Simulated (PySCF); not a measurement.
**CH7NOSi2 (SMILES C=N[SiH2]O[SiH3]): density, localisation and related maps**

Input file:

```
{"job": {"kind": "nmr", "xc": "PBE0", "basis": "pcSseg-1"}, "charge": 0, "multiplicity": 1}
C      2.492464     0.820993     0.458980
N      1.407107     0.576616    -0.100330
Si     0.521045    -0.863285    -0.444761
O     -0.998905    -0.590378     0.036186
Si    -2.430804     0.162790     0.048325
H      3.151687     0.068497     0.905116
H      2.841299     1.850037     0.523725
H      0.880253    -2.086010     0.270854
H      0.582819    -0.970226    -1.898802
H     -3.273012    -0.717628     0.855497
H     -2.263822     1.484299     0.649366
H     -2.908933     0.263609    -1.330183
```

Run with:

```sh
OMP_NUM_THREADS=1 python probes_run.py task.json out
```

Geometry: GFN2-xTB.

These are results of PBE0/pcSseg-1, SCF density, gas phase, non-relativistic (PySCF 2.14.0), not measurements.

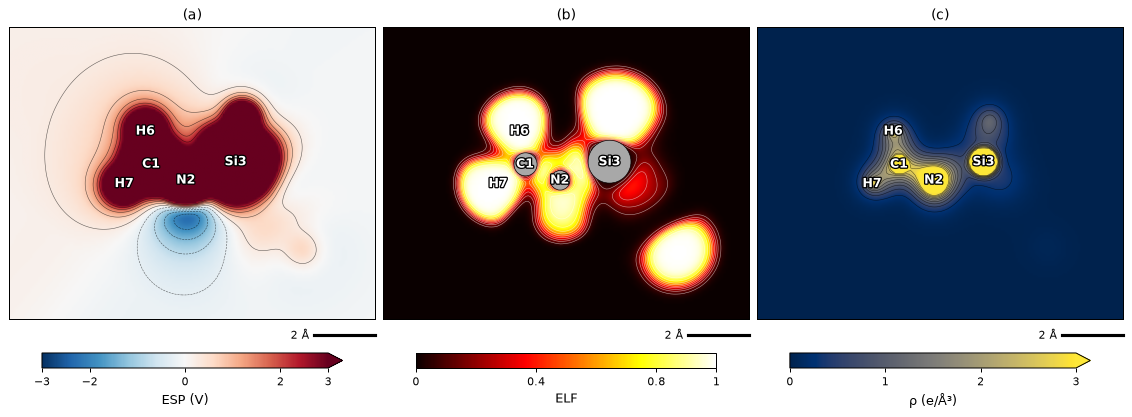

Figure 1. (a) electrostatic potential; (b) electron localisation function; (c) electron density on the plane of atoms H6, C1 and H7. Grey discs cover the atomic cores in the ELF map.

### Interpret the plot.

Atoms in the plane: C, N, Si and H.
C–N (1.25 Å): ρ is about 2.9 e/Å³ halfway; the ELF peaks at about 0.90 between the atoms (a short, multiple covalent bond).
Si–N (1.73 Å): ρ is about 1.1 e/Å³ halfway; the ELF peaks at about 0.90 between the atoms, as expected for a shared but strongly polarised pair.
C–H (1.09 Å): ρ is about 2 e/Å³ halfway; the ELF climbs to about 1 towards the hydrogen, as it does in any bond to H: a covalent bond by its length.
The ELF also peaks beside N2, away from the bonds: lone-pair regions.
In this plane, outside the dense part of the molecule, the potential is most negative (−2.3 V) near N2.

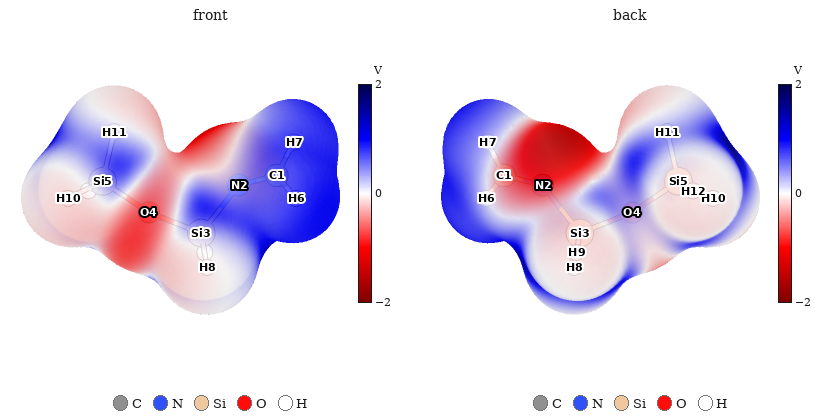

Figure 2. The molecular electrostatic potential painted on the density surface at 0.002 e/bohr³, seen from the front and from behind; the colour scale runs from red (negative) to blue (positive).

### Which sites attract a positive test charge, and which a negative one?

A positive charge is drawn to the negative regions and a negative charge to the positive ones. The most negative region (about −1.5 V) lies over N2, the most positive (about +1.5 V) over Si3 and Si5. N2 is a likely acceptor of a hydrogen bond.

### What dipole moment does the calculation give?

Its dipole moment is 1.47 D.

A run of the PBE0/pcSseg-1 NMR shielding calculation behind this (12 atoms in its input) took 17 s on one thread of Intel Xeon Platinum 8488C, with a peak memory of 0.64 GiB. The host was shared with other jobs.
